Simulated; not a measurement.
Molecular dynamics of C3H8O2Si (part 1 of 5)

The run: molecular dynamics of C3H8O2Si. Method and program: RKS BHLYP/STO-3G.

It belongs to a series of runs on one base structure; here: dynamics from the start. Figures and captions count atoms from 1; the log counts them from 0 in places.

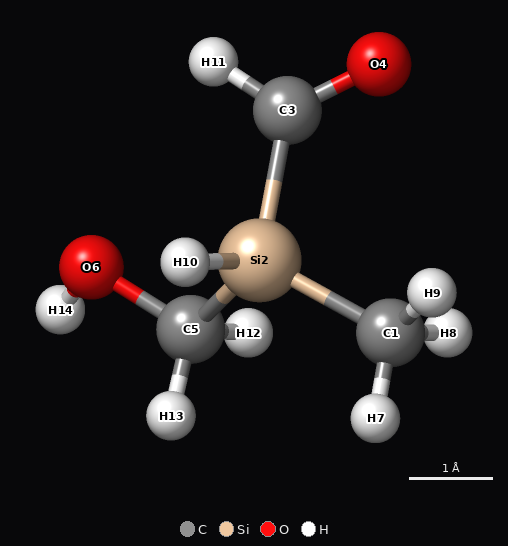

The input geometry (ball-and-stick view, seen at a tilt; atoms are numbered from 1 in the order of the input). Bond lengths as drawn: C–H 1.09 to 1.12 Å, C–O 1.24 to 1.46 Å, C–Si 1.86 to 1.90 Å, H–O 1.01 Å and H–Si 1.43 Å.

### Input file
```yaml
crystal:
  periodic: [false, false, false]
  atoms:
    - { symbol: C, position_ang: [-1.551936, -0.199128, -1.163645] }
    - { symbol: Si, position_ang: [-0.428961, 0.335902, 0.221496] }
    - { symbol: C, position_ang: [-0.524258, -0.886273, 1.671486] }
    - { symbol: O, position_ang: [-1.265261, -1.880334, 1.731392] }
    - { symbol: C, position_ang: [1.356579, 0.4134, -0.379702] }
    - { symbol: O, position_ang: [2.205686, 0.776789, 0.74591] }
    - { symbol: H, position_ang: [-1.521697, 0.505476, -1.992434] }
    - { symbol: H, position_ang: [-1.267771, -1.176729, -1.547097] }
    - { symbol: H, position_ang: [-2.583065, -0.267052, -0.823395] }
    - { symbol: H, position_ang: [-0.81252, 1.631201, 0.703913] }
    - { symbol: H, position_ang: [0.159386, -0.666917, 2.52773] }
    - { symbol: H, position_ang: [1.652192, -0.558432, -0.806027] }
    - { symbol: H, position_ang: [1.440116, 1.146654, -1.197856] }
    - { symbol: H, position_ang: [3.128508, 0.796245, 0.337229] }
basis:
  gaussian: { orbitals: STO-3G }
hamiltonian:
  xc: { name: BHLYP }
md:
  timestep: 1.0
  n_steps: 250
  ensemble: nvt_nose_hoover
  temperature: 400.0
  initial_velocities: maxwell_boltzmann
  seed: 861217
  nose_hoover: { tau: 50.0, chain_length: 5 }
  temperature_schedule:
    - { n_steps: 62, end_temperature: 400.0 }
    - { n_steps: 188, end_temperature: 100.0 }
scf:
  lower_state_search: "off"
```

Run on 1 thread of Arm Neoverse V1, 24 GiB of memory available, shared host.

Launch command:
```bash
dft run input.yaml --threads 1 --pin off --max-ram 2048MiB --backend cpu --events-out ev --progress --plain --runs-dir out
```

### What the program printed
```
Engine: dft, aarch64-unknown-linux-gnu
Functional definition: BHLYP
  parameter a = 0.5
  exchange = (1 - a)*b88_x + a*exact_x
  correlation = lyp_c
these checks for a lower state are left out or cut short: stability, starts, cluster_reference, orbital_swaps, neighbouring_geometries, increment
613 factors; integrals over basis functions are off by at most 1.3e-5 eV
mean field evaluation 1: about -15018.4356 eV, gradient 3.4e1 eV
mean field evaluation 2: about -15016.1776 eV, gradient 5.0e1 eV
mean field evaluation 4: about -15022.2662 eV, gradient 1.9e0 eV
mean field evaluation 8: about -15022.2995 eV, gradient 1.2e-1 eV
mean field evaluation 16: about -15022.2995 eV, gradient 2.4e-5 eV
mean field -15022.29954923 eV, -552.0593259539 hartree, gradient 4.7e-6 eV, S^2 0.000000; 0 other end points of the search recorded, 0 dependent functions left out
the calculation of the forces begins
reference -15022.29969301 eV, -552.0593312376 hartree; 28, 28 occupied and 14, 14 virtual orbitals, 613 factors
md step     0: t =     0.00 fs  T =   400.0 K (target 400.0 K)  F+E_penalty+E_count = -15022.29954923 eV  E_kin = 0.620448 eV  conserved = -15021.67910124 eV  (16 SCF iters)
these checks for a lower state are left out or cut short: stability, starts, cluster_reference, orbital_swaps, neighbouring_geometries, increment
613 factors; integrals over basis functions are off by at most 1.2e-5 eV
mean field -15022.23617992 eV, -552.0569971745 hartree, gradient 3.3e-6 eV, S^2 0.000000; 0 other end points of the search recorded, 0 dependent functions left out
the calculation of the forces begins
reference -15022.23632340 eV, -552.0570024476 hartree; 28, 28 occupied and 14, 14 virtual orbitals, 613 factors
md step     1: t =     1.00 fs  T =   362.1 K (target 400.0 K)  F+E_penalty+E_count = -15022.23617992 eV  E_kin = 0.561716 eV  conserved = -15021.67446938 eV  (22 SCF iters)
[... from here on the SCF iterations and repeated set-up lines of each step are left out, up to the last step ...]
md step     2: t =     2.00 fs  T =   290.1 K (target 400.0 K)  F+E_penalty+E_count = -15022.11675221 eV  E_kin = 0.449997 eV  conserved = -15021.66680547 eV  (23 SCF iters)
md step     3: t =     3.00 fs  T =   247.9 K (target 400.0 K)  F+E_penalty+E_count = -15022.05171269 eV  E_kin = 0.384493 eV  conserved = -15021.66739606 eV  (23 SCF iters)
md step     4: t =     4.00 fs  T =   233.9 K (target 400.0 K)  F+E_penalty+E_count = -15022.03531134 eV  E_kin = 0.362807 eV  conserved = -15021.67290544 eV  (23 SCF iters)
md step     5: t =     5.00 fs  T =   204.0 K (target 400.0 K)  F+E_penalty+E_count = -15021.98872056 eV  E_kin = 0.316363 eV  conserved = -15021.67307579 eV  (23 SCF iters)
md step     6: t =     6.00 fs  T =   156.7 K (target 400.0 K)  F+E_penalty+E_count = -15021.90864445 eV  E_kin = 0.242999 eV  conserved = -15021.66673444 eV  (23 SCF iters)
md step     7: t =     7.00 fs  T =   142.6 K (target 400.0 K)  F+E_penalty+E_count = -15021.88381695 eV  E_kin = 0.221126 eV  conserved = -15021.66420202 eV  (23 SCF iters)
md step     8: t =     8.00 fs  T =   180.9 K (target 400.0 K)  F+E_penalty+E_count = -15021.94884713 eV  E_kin = 0.280575 eV  conserved = -15021.67037151 eV  (23 SCF iters)
md step     9: t =     9.00 fs  T =   222.6 K (target 400.0 K)  F+E_penalty+E_count = -15022.01773376 eV  E_kin = 0.345346 eV  conserved = -15021.67535827 eV  (23 SCF iters)
md step    10: t =    10.00 fs  T =   226.7 K (target 400.0 K)  F+E_penalty+E_count = -15022.01974045 eV  E_kin = 0.351654 eV  conserved = -15021.67215477 eV  (23 SCF iters)
md step    11: t =    11.00 fs  T =   218.6 K (target 400.0 K)  F+E_penalty+E_count = -15022.00070437 eV  E_kin = 0.339023 eV  conserved = -15021.66696169 eV  (22 SCF iters)
md step    12: t =    12.00 fs  T =   238.9 K (target 400.0 K)  F+E_penalty+E_count = -15022.03316088 eV  E_kin = 0.370489 eV  conserved = -15021.66933183 eV  (22 SCF iters)
md step    13: t =    13.00 fs  T =   268.9 K (target 400.0 K)  F+E_penalty+E_count = -15022.08391515 eV  E_kin = 0.417121 eV  conserved = -15021.67511733 eV  (23 SCF iters)
md step    14: t =    14.00 fs  T =   262.1 K (target 400.0 K)  F+E_penalty+E_count = -15022.07054719 eV  E_kin = 0.406520 eV  conserved = -15021.67420779 eV  (22 SCF iters)
md step    15: t =    15.00 fs  T =   223.8 K (target 400.0 K)  F+E_penalty+E_count = -15022.00348380 eV  E_kin = 0.347106 eV  conserved = -15021.66837180 eV  (22 SCF iters)
md step    16: t =    16.00 fs  T =   200.3 K (target 400.0 K)  F+E_penalty+E_count = -15021.96414354 eV  E_kin = 0.310759 eV  conserved = -15021.66708528 eV  (22 SCF iters)
md step    17: t =    17.00 fs  T =   205.6 K (target 400.0 K)  F+E_penalty+E_count = -15021.97407774 eV  E_kin = 0.318957 eV  conserved = -15021.67058932 eV  (22 SCF iters)
md step    18: t =    18.00 fs  T =   211.4 K (target 400.0 K)  F+E_penalty+E_count = -15021.98350097 eV  E_kin = 0.327844 eV  conserved = -15021.67307728 eV  (21 SCF iters)
md step    19: t =    19.00 fs  T =   196.9 K (target 400.0 K)  F+E_penalty+E_count = -15021.95680428 eV  E_kin = 0.305458 eV  conserved = -15021.67080786 eV  (21 SCF iters)
md step    20: t =    20.00 fs  T =   181.9 K (target 400.0 K)  F+E_penalty+E_count = -15021.92767208 eV  E_kin = 0.282174 eV  conserved = -15021.66698406 eV  (21 SCF iters)
md step    21: t =    21.00 fs  T =   195.1 K (target 400.0 K)  F+E_penalty+E_count = -15021.94783653 eV  E_kin = 0.302580 eV  conserved = -15021.66889637 eV  (21 SCF iters)
md step    22: t =    22.00 fs  T =   222.0 K (target 400.0 K)  F+E_penalty+E_count = -15021.99080897 eV  E_kin = 0.344275 eV  conserved = -15021.67270202 eV  (22 SCF iters)
md step    23: t =    23.00 fs  T =   231.8 K (target 400.0 K)  F+E_penalty+E_count = -15022.00219659 eV  E_kin = 0.359486 eV  conserved = -15021.67177134 eV  (22 SCF iters)
md step    24: t =    24.00 fs  T =   225.9 K (target 400.0 K)  F+E_penalty+E_count = -15021.98834993 eV  E_kin = 0.350430 eV  conserved = -15021.67003317 eV  (22 SCF iters)
md step    25: t =    25.00 fs  T =   219.1 K (target 400.0 K)  F+E_penalty+E_count = -15021.97402889 eV  E_kin = 0.339833 eV  conserved = -15021.66941376 eV  (22 SCF iters)
md step    26: t =    26.00 fs  T =   217.4 K (target 400.0 K)  F+E_penalty+E_count = -15021.96840119 eV  E_kin = 0.337170 eV  conserved = -15021.66963045 eV  (22 SCF iters)
md step    27: t =    27.00 fs  T =   216.6 K (target 400.0 K)  F+E_penalty+E_count = -15021.96532398 eV  E_kin = 0.335963 eV  conserved = -15021.67106179 eV  (22 SCF iters)
md step    28: t =    28.00 fs  T =   205.5 K (target 400.0 K)  F+E_penalty+E_count = -15021.94465094 eV  E_kin = 0.318748 eV  conserved = -15021.67094744 eV  (22 SCF iters)
md step    29: t =    29.00 fs  T =   186.3 K (target 400.0 K)  F+E_penalty+E_count = -15021.90932867 eV  E_kin = 0.288969 eV  conserved = -15021.66863875 eV  (24 SCF iters)
md step    30: t =    30.00 fs  T =   176.5 K (target 400.0 K)  F+E_penalty+E_count = -15021.89062543 eV  E_kin = 0.273783 eV  conserved = -15021.66824521 eV  (24 SCF iters)
md step    31: t =    31.00 fs  T =   181.3 K (target 400.0 K)  F+E_penalty+E_count = -15021.89593071 eV  E_kin = 0.281159 eV  conserved = -15021.66938600 eV  (24 SCF iters)
md step    32: t =    32.00 fs  T =   190.1 K (target 400.0 K)  F+E_penalty+E_count = -15021.90738617 eV  E_kin = 0.294871 eV  conserved = -15021.67059364 eV  (23 SCF iters)
md step    33: t =    33.00 fs  T =   191.5 K (target 400.0 K)  F+E_penalty+E_count = -15021.90549721 eV  E_kin = 0.297012 eV  conserved = -15021.67025084 eV  (23 SCF iters)
md step    34: t =    34.00 fs  T =   189.5 K (target 400.0 K)  F+E_penalty+E_count = -15021.89609043 eV  E_kin = 0.293997 eV  conserved = -15021.66766256 eV  (23 SCF iters)
md step    35: t =    35.00 fs  T =   204.1 K (target 400.0 K)  F+E_penalty+E_count = -15021.91443759 eV  E_kin = 0.316639 eV  conserved = -15021.66742007 eV  (23 SCF iters)
md step    36: t =    36.00 fs  T =   235.7 K (target 400.0 K)  F+E_penalty+E_count = -15021.96237659 eV  E_kin = 0.365666 eV  conserved = -15021.67097918 eV  (23 SCF iters)
md step    37: t =    37.00 fs  T =   254.5 K (target 400.0 K)  F+E_penalty+E_count = -15021.98844417 eV  E_kin = 0.394753 eV  conserved = -15021.67324393 eV  (23 SCF iters)
md step    38: t =    38.00 fs  T =   242.8 K (target 400.0 K)  F+E_penalty+E_count = -15021.96165253 eV  E_kin = 0.376622 eV  conserved = -15021.67002935 eV  (23 SCF iters)
md step    39: t =    39.00 fs  T =   226.8 K (target 400.0 K)  F+E_penalty+E_count = -15021.92787526 eV  E_kin = 0.351734 eV  conserved = -15021.66636183 eV  (23 SCF iters)
md step    40: t =    40.00 fs  T =   235.6 K (target 400.0 K)  F+E_penalty+E_count = -15021.93860365 eV  E_kin = 0.365497 eV  conserved = -15021.66854697 eV  (23 SCF iters)
md step    41: t =    41.00 fs  T =   251.7 K (target 400.0 K)  F+E_penalty+E_count = -15021.96214404 eV  E_kin = 0.390400 eV  conserved = -15021.67275320 eV  (23 SCF iters)
md step    42: t =    42.00 fs  T =   240.9 K (target 400.0 K)  F+E_penalty+E_count = -15021.93810470 eV  E_kin = 0.373734 eV  conserved = -15021.67105768 eV  (23 SCF iters)
md step    43: t =    43.00 fs  T =   214.6 K (target 400.0 K)  F+E_penalty+E_count = -15021.88726913 eV  E_kin = 0.332933 eV  conserved = -15021.66631521 eV  (23 SCF iters)
md step    44: t =    44.00 fs  T =   211.7 K (target 400.0 K)  F+E_penalty+E_count = -15021.87704646 eV  E_kin = 0.328328 eV  conserved = -15021.66569165 eV  (22 SCF iters)
md step    45: t =    45.00 fs  T =   238.3 K (target 400.0 K)  F+E_penalty+E_count = -15021.91723610 eV  E_kin = 0.369678 eV  conserved = -15021.66983745 eV  (21 SCF iters)
md step    46: t =    46.00 fs  T =   259.6 K (target 400.0 K)  F+E_penalty+E_count = -15021.94713601 eV  E_kin = 0.402605 eV  conserved = -15021.67268991 eV  (21 SCF iters)
md step    47: t =    47.00 fs  T =   253.5 K (target 400.0 K)  F+E_penalty+E_count = -15021.92757538 eV  E_kin = 0.393189 eV  conserved = -15021.66858790 eV  (21 SCF iters)
md step    48: t =    48.00 fs  T =   250.3 K (target 400.0 K)  F+E_penalty+E_count = -15021.91360972 eV  E_kin = 0.388176 eV  conserved = -15021.66553910 eV  (21 SCF iters)
md step    49: t =    49.00 fs  T =   271.0 K (target 400.0 K)  F+E_penalty+E_count = -15021.94433418 eV  E_kin = 0.420337 eV  conserved = -15021.67016946 eV  (21 SCF iters)
md step    50: t =    50.00 fs  T =   283.1 K (target 400.0 K)  F+E_penalty+E_count = -15021.95847815 eV  E_kin = 0.439115 eV  conserved = -15021.67191335 eV  (21 SCF iters)
md step    51: t =    51.00 fs  T =   270.8 K (target 400.0 K)  F+E_penalty+E_count = -15021.92863813 eV  E_kin = 0.419995 eV  conserved = -15021.66747948 eV  (21 SCF iters)
md step    52: t =    52.00 fs  T =   266.5 K (target 400.0 K)  F+E_penalty+E_count = -15021.91354212 eV  E_kin = 0.413346 eV  conserved = -15021.66503710 eV  (21 SCF iters)
md step    53: t =    53.00 fs  T =   290.0 K (target 400.0 K)  F+E_penalty+E_count = -15021.94723158 eV  E_kin = 0.449836 eV  conserved = -15021.66834916 eV  (21 SCF iters)
md step    54: t =    54.00 fs  T =   313.6 K (target 400.0 K)  F+E_penalty+E_count = -15021.98120975 eV  E_kin = 0.486464 eV  conserved = -15021.67218789 eV  (21 SCF iters)
md step    55: t =    55.00 fs  T =   304.6 K (target 400.0 K)  F+E_penalty+E_count = -15021.95873146 eV  E_kin = 0.472431 eV  conserved = -15021.67021806 eV  (21 SCF iters)
md step    56: t =    56.00 fs  T =   280.0 K (target 400.0 K)  F+E_penalty+E_count = -15021.90850974 eV  E_kin = 0.434247 eV  conserved = -15021.66414421 eV  (21 SCF iters)
md step    57: t =    57.00 fs  T =   285.4 K (target 400.0 K)  F+E_penalty+E_count = -15021.91236598 eV  E_kin = 0.442634 eV  conserved = -15021.66523273 eV  (22 SCF iters)
md step    58: t =    58.00 fs  T =   311.1 K (target 400.0 K)  F+E_penalty+E_count = -15021.95340476 eV  E_kin = 0.482580 eV  conserved = -15021.67209172 eV  (22 SCF iters)
md step    59: t =    59.00 fs  T =   303.9 K (target 400.0 K)  F+E_penalty+E_count = -15021.93633503 eV  E_kin = 0.471312 eV  conserved = -15021.67205235 eV  (22 SCF iters)
md step    60: t =    60.00 fs  T =   261.0 K (target 400.0 K)  F+E_penalty+E_count = -15021.85844736 eV  E_kin = 0.404810 eV  conserved = -15021.66579717 eV  (22 SCF iters)
md step    61: t =    61.00 fs  T =   233.7 K (target 400.0 K)  F+E_penalty+E_count = -15021.80873233 eV  E_kin = 0.362530 eV  conserved = -15021.66273779 eV  (22 SCF iters)
md step    62: t =    62.00 fs  T =   247.5 K (target 400.0 K)  F+E_penalty+E_count = -15021.83048797 eV  E_kin = 0.383961 eV  conserved = -15021.66722136 eV  (22 SCF iters)
md step    63: t =    63.00 fs  T =   265.0 K (target 399.2 K)  F+E_penalty+E_count = -15021.85803354 eV  E_kin = 0.411054 eV  conserved = -15021.67199234 eV  (23 SCF iters)
md step    64: t =    64.00 fs  T =   247.4 K (target 397.6 K)  F+E_penalty+E_count = -15021.82300067 eV  E_kin = 0.383821 eV  conserved = -15021.66839593 eV  (23 SCF iters)
md step    65: t =    65.00 fs  T =   223.1 K (target 396.0 K)  F+E_penalty+E_count = -15021.77536592 eV  E_kin = 0.346100 eV  conserved = -15021.66224540 eV  (22 SCF iters)
md step    66: t =    66.00 fs  T =   240.0 K (target 394.4 K)  F+E_penalty+E_count = -15021.80040931 eV  E_kin = 0.372236 eV  conserved = -15021.66477332 eV  (23 SCF iters)
md step    67: t =    67.00 fs  T =   280.7 K (target 392.8 K)  F+E_penalty+E_count = -15021.86547124 eV  E_kin = 0.435400 eV  conserved = -15021.67064059 eV  (23 SCF iters)
md step    68: t =    68.00 fs  T =   297.7 K (target 391.2 K)  F+E_penalty+E_count = -15021.88685428 eV  E_kin = 0.461765 eV  conserved = -15021.66993249 eV  (23 SCF iters)
md step    69: t =    69.00 fs  T =   292.3 K (target 389.6 K)  F+E_penalty+E_count = -15021.86954733 eV  E_kin = 0.453463 eV  conserved = -15021.66513949 eV  (22 SCF iters)
md step    70: t =    70.00 fs  T =   302.7 K (target 388.0 K)  F+E_penalty+E_count = -15021.88031918 eV  E_kin = 0.469508 eV  conserved = -15021.66396957 eV  (22 SCF iters)
md step    71: t =    71.00 fs  T =   337.3 K (target 386.4 K)  F+E_penalty+E_count = -15021.93439067 eV  E_kin = 0.523201 eV  conserved = -15021.66860390 eV  (22 SCF iters)
md step    72: t =    72.00 fs  T =   358.4 K (target 384.8 K)  F+E_penalty+E_count = -15021.96565691 eV  E_kin = 0.555994 eV  conserved = -15021.67151183 eV  (22 SCF iters)
md step    73: t =    73.00 fs  T =   341.3 K (target 383.2 K)  F+E_penalty+E_count = -15021.93180214 eV  E_kin = 0.529347 eV  conserved = -15021.66856673 eV  (22 SCF iters)
md step    74: t =    74.00 fs  T =   307.1 K (target 381.6 K)  F+E_penalty+E_count = -15021.87227826 eV  E_kin = 0.476391 eV  conserved = -15021.66579064 eV  (22 SCF iters)
md step    75: t =    75.00 fs  T =   281.4 K (target 380.1 K)  F+E_penalty+E_count = -15021.82968289 eV  E_kin = 0.436496 eV  conserved = -15021.66642561 eV  (22 SCF iters)
md step    76: t =    76.00 fs  T =   260.4 K (target 378.5 K)  F+E_penalty+E_count = -15021.79613537 eV  E_kin = 0.403891 eV  conserved = -15021.66848544 eV  (22 SCF iters)
md step    77: t =    77.00 fs  T =   229.3 K (target 376.9 K)  F+E_penalty+E_count = -15021.74399895 eV  E_kin = 0.355652 eV  conserved = -15021.66726603 eV  (22 SCF iters)
md step    78: t =    78.00 fs  T =   197.0 K (target 375.3 K)  F+E_penalty+E_count = -15021.68877705 eV  E_kin = 0.305573 eV  conserved = -15021.66444626 eV  (22 SCF iters)
md step    79: t =    79.00 fs  T =   186.3 K (target 373.7 K)  F+E_penalty+E_count = -15021.66965388 eV  E_kin = 0.288952 eV  conserved = -15021.66404818 eV  (22 SCF iters)
md step    80: t =    80.00 fs  T =   202.5 K (target 372.1 K)  F+E_penalty+E_count = -15021.69393377 eV  E_kin = 0.314134 eV  conserved = -15021.66530377 eV  (22 SCF iters)
md step    81: t =    81.00 fs  T =   236.4 K (target 370.5 K)  F+E_penalty+E_count = -15021.74473533 eV  E_kin = 0.366667 eV  conserved = -15021.66602673 eV  (22 SCF iters)
md step    82: t =    82.00 fs  T =   276.6 K (target 368.9 K)  F+E_penalty+E_count = -15021.80631292 eV  E_kin = 0.429007 eV  conserved = -15021.66813027 eV  (22 SCF iters)
md step    83: t =    83.00 fs  T =   307.0 K (target 367.3 K)  F+E_penalty+E_count = -15021.85008095 eV  E_kin = 0.476188 eV  conserved = -15021.66794186 eV  (22 SCF iters)
md step    84: t =    84.00 fs  T =   327.1 K (target 365.7 K)  F+E_penalty+E_count = -15021.87661598 eV  E_kin = 0.507298 eV  conserved = -15021.66680750 eV  (22 SCF iters)
md step    85: t =    85.00 fs  T =   339.8 K (target 364.1 K)  F+E_penalty+E_count = -15021.89561817 eV  E_kin = 0.527109 eV  conserved = -15021.66953449 eV  (22 SCF iters)
md step    86: t =    86.00 fs  T =   326.9 K (target 362.5 K)  F+E_penalty+E_count = -15021.87216577 eV  E_kin = 0.507075 eV  conserved = -15021.66956594 eV  (23 SCF iters)
md step    87: t =    87.00 fs  T =   287.8 K (target 360.9 K)  F+E_penalty+E_count = -15021.80489117 eV  E_kin = 0.446421 eV  conserved = -15021.66606613 eV  (23 SCF iters)
md step    88: t =    88.00 fs  T =   250.5 K (target 359.3 K)  F+E_penalty+E_count = -15021.74224231 eV  E_kin = 0.388486 eV  conserved = -15021.66406941 eV  (23 SCF iters)
md step    89: t =    89.00 fs  T =   235.5 K (target 357.7 K)  F+E_penalty+E_count = -15021.71674258 eV  E_kin = 0.365349 eV  conserved = -15021.66417891 eV  (23 SCF iters)
md step    90: t =    90.00 fs  T =   240.6 K (target 356.1 K)  F+E_penalty+E_count = -15021.72496490 eV  E_kin = 0.373159 eV  conserved = -15021.66704497 eV  (22 SCF iters)
md step    91: t =    91.00 fs  T =   241.3 K (target 354.5 K)  F+E_penalty+E_count = -15021.72481517 eV  E_kin = 0.374302 eV  conserved = -15021.66827094 eV  (22 SCF iters)
md step    92: t =    92.00 fs  T =   233.6 K (target 352.9 K)  F+E_penalty+E_count = -15021.70453412 eV  E_kin = 0.362332 eV  conserved = -15021.66247587 eV  (22 SCF iters)
md step    93: t =    93.00 fs  T =   261.5 K (target 351.3 K)  F+E_penalty+E_count = -15021.74321919 eV  E_kin = 0.405574 eV  conserved = -15021.66058124 eV  (21 SCF iters)
md step    94: t =    94.00 fs  T =   335.8 K (target 349.7 K)  F+E_penalty+E_count = -15021.86334419 eV  E_kin = 0.520907 eV  conserved = -15021.66860502 eV  (21 SCF iters)
md step    95: t =    95.00 fs  T =   391.6 K (target 348.1 K)  F+E_penalty+E_count = -15021.95128061 eV  E_kin = 0.607380 eV  conserved = -15021.67394263 eV  (21 SCF iters)
md step    96: t =    96.00 fs  T =   380.0 K (target 346.5 K)  F+E_penalty+E_count = -15021.92542912 eV  E_kin = 0.589479 eV  conserved = -15021.66997940 eV  (21 SCF iters)
md step    97: t =    97.00 fs  T =   331.9 K (target 344.9 K)  F+E_penalty+E_count = -15021.84011946 eV  E_kin = 0.514743 eV  conserved = -15021.66298145 eV  (21 SCF iters)
md step    98: t =    98.00 fs  T =   305.6 K (target 343.4 K)  F+E_penalty+E_count = -15021.79620758 eV  E_kin = 0.474065 eV  conserved = -15021.66290631 eV  (22 SCF iters)
md step    99: t =    99.00 fs  T =   301.2 K (target 341.8 K)  F+E_penalty+E_count = -15021.79319891 eV  E_kin = 0.467121 eV  conserved = -15021.66983723 eV  (22 SCF iters)
md step   100: t =   100.00 fs  T =   265.7 K (target 340.2 K)  F+E_penalty+E_count = -15021.73547276 eV  E_kin = 0.412089 eV  conserved = -15021.66994297 eV  (22 SCF iters)
md step   101: t =   101.00 fs  T =   201.6 K (target 338.6 K)  F+E_penalty+E_count = -15021.62415199 eV  E_kin = 0.312738 eV  conserved = -15021.66031368 eV  (22 SCF iters)
md step   102: t =   102.00 fs  T =   188.0 K (target 337.0 K)  F+E_penalty+E_count = -15021.59676791 eV  E_kin = 0.291686 eV  conserved = -15021.65599860 eV  (22 SCF iters)
md step   103: t =   103.00 fs  T =   258.3 K (target 335.4 K)  F+E_penalty+E_count = -15021.71266830 eV  E_kin = 0.400603 eV  conserved = -15021.66537849 eV  (22 SCF iters)
```

Timing: the BHLYP/STO-3G dynamics run behind this (14 atoms in its input) needed 10 min of wall time on one thread of Arm Neoverse V1. The machine was shared, so the time is rough. The program was a development build.
